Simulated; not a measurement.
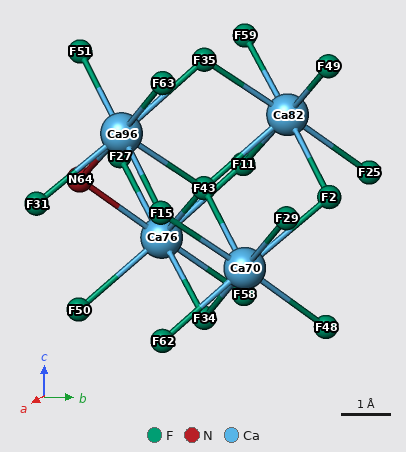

A defect cell of composition F63NCa32, before the relaxation. Style: ball-and-stick. Shown: the atoms within 4.2 Å of the atom that moves most (axes of the cell of the calculation), slightly off an axis.

Computed with an electronic-structure code, DFT, PBEsol, PAW, plane waves.

(plane-wave cutoff 420 eV; k-point mesh 1 × 1 × 1; mesh shifted by (0.25, 0.25, 0.25); collinear spin; atoms relaxed in a fixed cell; force threshold 0.03 eV/Å; at most 80 steps)

```
CELL_PARAMETERS angstrom
10.84268 0.00000 0.00000
0.00000 10.84268 0.00000
0.00000 0.00000 10.84268
ATOMIC_POSITIONS crystal
F 0.37800 0.12652 0.12696
F 0.37433 0.12628 0.62362
F 0.37794 0.62571 0.12684
F 0.87087 0.12405 0.12609
F 0.87226 0.12298 0.62560
F 0.87418 0.62536 0.12467
F 0.87292 0.62423 0.62787
F 0.12219 0.37499 0.12440
F 0.12147 0.37726 0.62532
F 0.12804 0.87774 0.12444
F 0.12371 0.87182 0.62589
F 0.62565 0.37495 0.12386
F 0.62547 0.37450 0.62456
F 0.62436 0.87337 0.12577
F 0.62958 0.87301 0.62506
F 0.12565 0.13124 0.37261
F 0.12397 0.12270 0.87818
F 0.12351 0.62696 0.37391
F 0.12316 0.62280 0.87638
F 0.62523 0.12133 0.37706
F 0.62570 0.12746 0.87614
F 0.62741 0.62543 0.37397
F 0.62471 0.62320 0.87663
F 0.12226 0.12170 0.12270
F 0.12329 0.12395 0.62456
F 0.12365 0.62268 0.12452
F 0.12435 0.62470 0.62616
F 0.62663 0.12378 0.12496
F 0.62505 0.12276 0.62877
F 0.62855 0.62416 0.12471
F 0.62176 0.62146 0.62606
F 0.37291 0.37677 0.37490
F 0.37274 0.37330 0.87579
F 0.37334 0.87581 0.37417
F 0.37451 0.87605 0.87467
F 0.87678 0.37144 0.37253
F 0.87600 0.37471 0.87624
F 0.87480 0.87664 0.37817
F 0.87320 0.87499 0.87674
F 0.37492 0.37586 0.12546
F 0.37537 0.37271 0.62543
F 0.37524 0.87371 0.12473
F 0.37218 0.87462 0.62527
F 0.87262 0.37257 0.12333
F 0.87771 0.37416 0.62665
F 0.87359 0.87608 0.12349
F 0.87440 0.87327 0.62730
F 0.37419 0.11949 0.37151
F 0.37225 0.12395 0.87664
F 0.37656 0.62535 0.37567
F 0.37650 0.62834 0.87598
F 0.87883 0.12216 0.37162
F 0.87299 0.12307 0.87684
F 0.87060 0.62286 0.37645
F 0.87456 0.62504 0.87369
F 0.12640 0.37419 0.37630
F 0.12617 0.37663 0.87589
F 0.12314 0.87314 0.37376
F 0.12971 0.87697 0.87631
F 0.62695 0.37566 0.37705
F 0.62558 0.37405 0.87541
F 0.62453 0.87450 0.37596
F 0.62428 0.87474 0.87555
N 0.37476 0.62682 0.62767
Ca 0.99714 0.00128 0.00458
Ca 0.99817 0.99929 0.50134
Ca 0.00050 0.49990 0.00070
Ca 0.00024 0.50087 0.49730
Ca 0.50220 0.99954 0.99610
Ca 0.50103 0.99871 0.50135
Ca 0.50130 0.49755 0.99761
Ca 0.50109 0.49985 0.50323
Ca 0.24920 0.24988 0.00117
Ca 0.24927 0.25146 0.49692
Ca 0.24867 0.74939 0.99901
Ca 0.25347 0.75106 0.50013
Ca 0.75121 0.24934 0.00278
Ca 0.74867 0.25207 0.50150
Ca 0.75406 0.74990 0.99968
Ca 0.74801 0.74894 0.50104
Ca 0.24996 0.00066 0.25072
Ca 0.25185 0.00261 0.75306
Ca 0.24837 0.49870 0.25029
Ca 0.25076 0.50086 0.74906
Ca 0.74882 0.00140 0.25250
Ca 0.75240 0.00122 0.75090
Ca 0.75309 0.50189 0.25019
Ca 0.75375 0.49866 0.75222
Ca 0.99812 0.25042 0.25092
Ca 0.99887 0.25133 0.74991
Ca 0.00044 0.75151 0.24567
Ca 0.00174 0.75357 0.75281
Ca 0.50173 0.24822 0.24902
Ca 0.49955 0.24765 0.75335
Ca 0.49884 0.74849 0.24700
Ca 0.50240 0.75243 0.74776
```

> Where does the relaxation end?

After 4 geometry steps the energy has fallen by 0.515 eV per cell of the calculation. The largest force component goes from 0.66 to 0.022 eV/Å. F43 moves most: 0.11 Å along [1 3 0]. Largest moves by element: F 0.11 Å, Ca 0.10 Å, N 0.03 Å. The cell stays as it was. Near-neighbour distances that change, for instance: N64–Ca76 2.336 → 2.414 Å, F43–Ca76 2.301 → 2.374 Å, F43–Ca70 2.360 → 2.299 Å, F11–Ca82 2.417 → 2.359 Å. Among the angles between lasting bonds that change: Ca70–F43–Ca82 109.1° → 113.3°, Ca76–F43–Ca82 112.3° → 108.6°. The run may lie on a higher electronic state than the lowest, so the end point isn't shown to be the ground-state structure.

History of the run:

```csv
step,"E − E(0), meV/atom","largest force component, eV/Å"
0,0.00,0.6566
1,-4.08,0.2544
2,-5.06,0.1095
3,-5.32,0.0567
4,-5.37,0.0216
```

The end point in the same view:

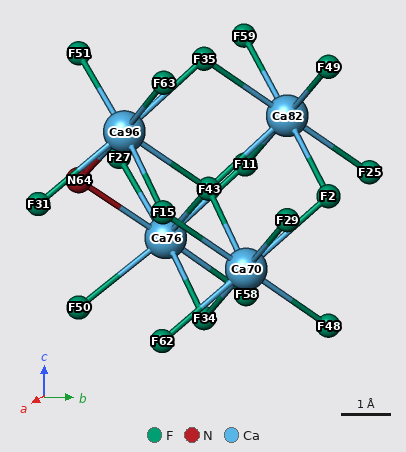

Timing: the PBEsol relaxation behind this (96 atoms in its input) took 44 s of wall time on one NVIDIA GB300 GPU, with 8 threads of Arm Neoverse V2. The command was `dft run in.yaml --threads 8 --pin off --max-ram 118750MiB --runs-dir r --events-out ev --progress --plain --backend cuda --devices 0,`. The host was shared, so the time is rough. The program was a development build.
